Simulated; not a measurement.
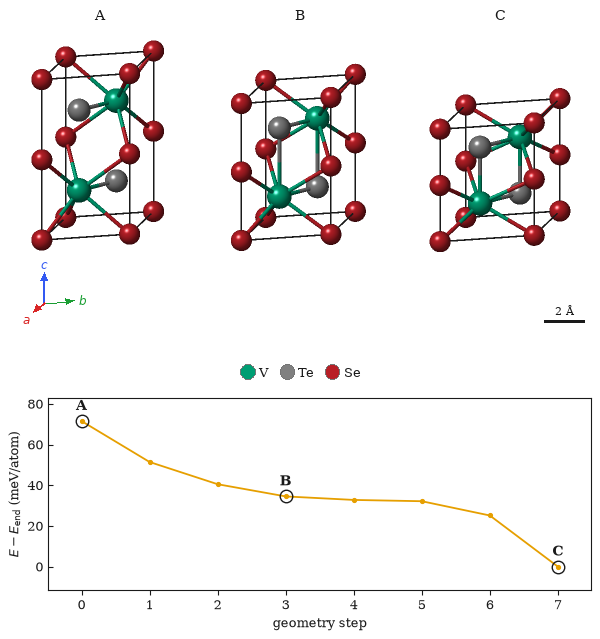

Frames of a relaxation of solid VTeSe (a generated structure, set up in P6_3/mmc), marked on the history of the run. The picture is a ball-and-stick view of the cell of the calculation, seen slightly off an axis.

Computed with an electronic-structure code, DFT PBE, scalar-relativistic, plane waves, PAW. (plane-wave cutoff 420 eV; k-point mesh 12 × 12 × 6; occupations gaussian; smearing width 0.1 eV; collinear spin; cell and atoms relaxed; force threshold 0.01 eV/Å; at most 80 steps)

> Describe the path.

The run was cut off at its time limit before the relaxation converged, so the last structure is only a point on the way. The atoms keep their places relative to the cell (all moves are under 0.005 Å). The drawn cell changes as follows: a = b 4.570 → 4.898 Å (+7.2 %), c 8.366 → 5.859 Å (−30.0 %); the volume changes by −19.6 %. Among the contacts that change: Se–Se 4.183 → 2.930 Å, Te–V 4.183 → 2.930 Å, Te–V 2.638 → 2.828 Å, Se–V 3.367 → 3.185 Å. New bonds form, among them: Te–V (4.18 → 2.93 Å). Bond angles that change, for instance: V–Se–V 85.5° → 100.5°, V–Se–V 94.5° → 79.5°. The space group stays P6_3/mmc (No. 194). Over 7 geometry steps the energy falls by 71.6 meV per atom. All forces vanish by symmetry, so only the cell relaxes. Pressure: −1.99 GPa at the start and 2.21 GPa at the end. From step 0 to 3: volume −11.3 %, energy −37.0 meV per atom. From step 3 to 7: volume −9.3 %, energy −34.5 meV per atom.

Run time: the PBE cell relaxation behind this (6 atoms in its input) was stopped at its time limit after 23 min of wall time on one thread of Arm Neoverse V1, with a peak memory of 1.1 GiB. Launch command: `dft run input.yaml --threads 1 --pin off --max-ram 2560MiB --backend cpu --events-out ev --progress --plain --runs-dir out`. The host was shared, and the program was a development build.
